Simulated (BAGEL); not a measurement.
# SiH3O3 (SMILES O[Si](O)O): UHF/6-31G(d) (density fitting with qzvpp-jkfit, spherical functions)

What is the vertical ionisation energy of SiH3O3 at UHF/6-31G* (density fitting with qzvpp-jkfit, spherical functions)? 

The calculation is run with BAGEL 1.2.2.

1 further run of the same task is left out (set aside as unsound or not needed). Runs told in other sessions of the task aren't counted.

## 1. The structure to begin with

SiH3O3 has 7 atoms, charge 0, and is taken as a doublet. SMILES: `O[Si](O)O`. The shape is that of a PBE0-D4/def2-TZVP optimisation. This is one conformer, not always the lowest.

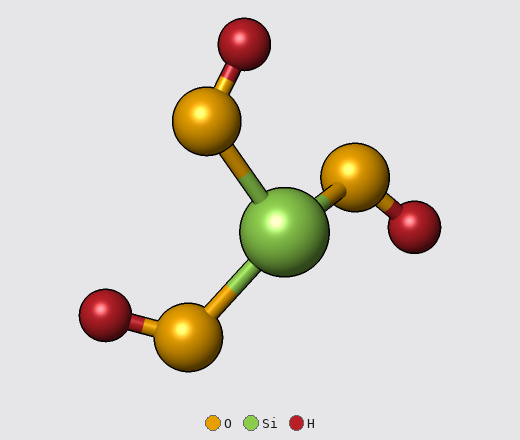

The structure, seen from a chosen angle (oxygen amber, silicon green, hydrogen red).

## 2. A single-point energy at UHF/6-31G(d) (density fitting with qzvpp-jkfit, spherical functions)

Input file hf.json:

```json
{ "bagel" : [

{
  "title" : "molecule",
  "basis" : "6-31gs.json",
  "df_basis" : "qzvpp-jkfit",
  "angstrom" : true,
  "geometry" : [
    { "atom" : "O", "xyz" : [      -1.063800,       1.054700,       0.036100 ] },
    { "atom" : "Si", "xyz" : [      -0.335000,      -0.422100,      -0.018100 ] },
    { "atom" : "O", "xyz" : [       0.492000,      -0.811700,       1.340300 ] },
    { "atom" : "O", "xyz" : [       0.775900,      -0.339900,      -1.225000 ] },
    { "atom" : "H", "xyz" : [      -1.837900,       1.138500,       0.595900 ] },
    { "atom" : "H", "xyz" : [       1.450300,      -0.764600,       1.282500 ] },
    { "atom" : "H", "xyz" : [       0.518500,       0.145200,      -2.011700 ] }
  ]
},

{ "title" : "uhf", "nopen" : 1 },

{ "title" : "print", "file" : "orbitals.molden", "orbitals" : true }

]}
```

The basis set 6-31G* is read from a file made from the Basis Set Exchange's data (not shown).

Launch:

```console
BAGEL_NUM_THREADS=1 BAGEL hf.json > hf.out
```

Log:

```text
* using 1 threads per process

  ===============================================================
  ===============================================================

  *** Geometry ***

  { "atom" : "O", "xyz" : [     -2.010291,      1.993094,      0.068219 ] },
  { "atom" : "Si", "xyz" : [     -0.633058,     -0.797653,     -0.034204 ] },
  { "atom" : "O", "xyz" : [      0.929745,     -1.533891,      2.532800 ] },
  { "atom" : "O", "xyz" : [      1.466239,     -0.642318,     -2.314915 ] },
  { "atom" : "H", "xyz" : [     -3.473128,      2.151453,      1.126088 ] },
  { "atom" : "H", "xyz" : [      2.740670,     -1.444885,      2.423574 ] },
  { "atom" : "H", "xyz" : [      0.979823,      0.274388,     -3.801562 ] },

  Number of auxiliary basis functions:      413

  Since a DF basis is specified, we compute 2- and 3-index integrals:
    o Being stored without compression. Storage requirement is 0.014 GB

  Number of basis functions:       66
  Number of electrons      :       41

    * METHOD: MOLECULE                             0.16

  *** Open-shell HF ***

  === Nuclear Repulsion ===
   178.0796874036

      * DIIS with orbital gradients will be used.

  === UHF iteration (6-31gs.json) ===
      0       -514.95125502          0.06521600           0.07
      1       -515.19191917          0.04120981           0.07
      2       -515.27831201          0.02556904           0.07
      3       -515.32963346          0.00105055           0.07
      4       -515.33022445          0.00026535           0.07
      5       -515.33027140          0.00011460           0.07
      6       -515.33028332          0.00004942           0.07
      7       -515.33028596          0.00001581           0.07
      8       -515.33028652          0.00000539           0.07
      9       -515.33028661          0.00000212           0.07
     10       -515.33028662          0.00000083           0.07
     11       -515.33028663          0.00000038           0.07
     12       -515.33028663          0.00000013           0.07
     13       -515.33028663          0.00000006           0.07
     14       -515.33028663          0.00000003           0.07
     15       -515.33028663          0.00000001           0.07
     16       -515.33028663          0.00000001           0.07
    * SCF iteration converged.

    * S^2 (UHF) is 0.7531

    * Permanent dipole moment:
           (    0.342451,    -0.161770,     0.243572) a.u.

    * METHOD: UHF                                  1.31

    * METHOD: PRINT                                0.01

  ===============================================================
```

Run time: 1.6 s. Hardware: 1 thread of Arm Neoverse V1, shared host.

## 3. The singlet cation

Input file input.json:

```json
{ "bagel": [

{
  "title": "molecule",
  "basis": "6-31gs.json",
  "df_basis": "qzvpp-jkfit",
  "angstrom": true,
  "geometry": [
    { "atom": "O", "xyz": [   -1.063800,    1.054700,    0.036100 ] },
    { "atom": "Si", "xyz": [   -0.335000,   -0.422100,   -0.018100 ] },
    { "atom": "O", "xyz": [    0.492000,   -0.811700,    1.340300 ] },
    { "atom": "O", "xyz": [    0.775900,   -0.339900,   -1.225000 ] },
    { "atom": "H", "xyz": [   -1.837900,    1.138500,    0.595900 ] },
    { "atom": "H", "xyz": [    1.450300,   -0.764600,    1.282500 ] },
    { "atom": "H", "xyz": [    0.518500,    0.145200,   -2.011700 ] }
  ]
},
{
  "title": "hf",
  "charge": 1
},
{
  "title": "print",
  "file": "orbitals.molden",
  "orbitals": true
}

]}
```

The basis set 6-31G* is read from a file made from the Basis Set Exchange's data (not shown).

Launch:

```console
BAGEL_NUM_THREADS=1 BAGEL input.json > input.out
```

Log:

```text
* using 1 threads per process

  ===============================================================
  ===============================================================

  *** Geometry ***

  { "atom" : "O", "xyz" : [     -2.010291,      1.993094,      0.068219 ] },
  { "atom" : "Si", "xyz" : [     -0.633058,     -0.797653,     -0.034204 ] },
  { "atom" : "O", "xyz" : [      0.929745,     -1.533891,      2.532800 ] },
  { "atom" : "O", "xyz" : [      1.466239,     -0.642318,     -2.314915 ] },
  { "atom" : "H", "xyz" : [     -3.473128,      2.151453,      1.126088 ] },
  { "atom" : "H", "xyz" : [      2.740670,     -1.444885,      2.423574 ] },
  { "atom" : "H", "xyz" : [      0.979823,      0.274388,     -3.801562 ] },

  Number of auxiliary basis functions:      413

  Since a DF basis is specified, we compute 2- and 3-index integrals:
    o Being stored without compression. Storage requirement is 0.014 GB

  Number of basis functions:       66
  Number of electrons      :       41

    * METHOD: MOLECULE                             0.16

  *** RHF ***

  === Nuclear Repulsion ===
   178.0796874036

      * DIIS with orbital gradients will be used.

  === RHF iteration (6-31gs.json) ===
      0       -514.68390020          0.03281790           0.04
      1       -514.88274903          0.02231368           0.03
      2       -515.02655939          0.00148940           0.03
      3       -515.02760848          0.00047010           0.03
      4       -515.02770159          0.00019867           0.03
      5       -515.02772270          0.00005366           0.03
      6       -515.02772613          0.00001693           0.03
      7       -515.02772652          0.00000624           0.03
      8       -515.02772655          0.00000274           0.03
      9       -515.02772656          0.00000096           0.03
     10       -515.02772656          0.00000044           0.03
     11       -515.02772656          0.00000018           0.03
     12       -515.02772656          0.00000008           0.03
     13       -515.02772656          0.00000005           0.03
     14       -515.02772656          0.00000002           0.03
     15       -515.02772656          0.00000001           0.03
    * SCF iteration converged.

    * Permanent dipole moment:
           (    1.227396,     0.512636,     0.398383) a.u.

    * METHOD: HF                                   0.64

    * METHOD: PRINT                                0.01

  ===============================================================
```

It took 0.95 s on 1 thread of Arm Neoverse V1, shared host.

## 4. Results

At UHF/6-31G* (density fitting with qzvpp-jkfit, spherical functions):

| quantity | value |
| --- | --- |
| doublet SiH3O3: total energy | -515.33029 Eh |
| doublet SiH3O3: dipole moment | 1.14 D |
| doublet SiH3O3: ⟨S²⟩ | 0.753 |
| singlet cation: total energy | -515.02773 Eh |
| singlet cation: HOMO energy | -20.22 eV |
| singlet cation: LUMO energy | -7.29 eV |
| singlet cation: HOMO–LUMO gap | 12.93 eV |
| vertical ionisation energy (to the singlet cation) | 8.233 eV |

What this shows: Removing an electron at fixed nuclei costs 8.23 eV (190 kcal/mol).
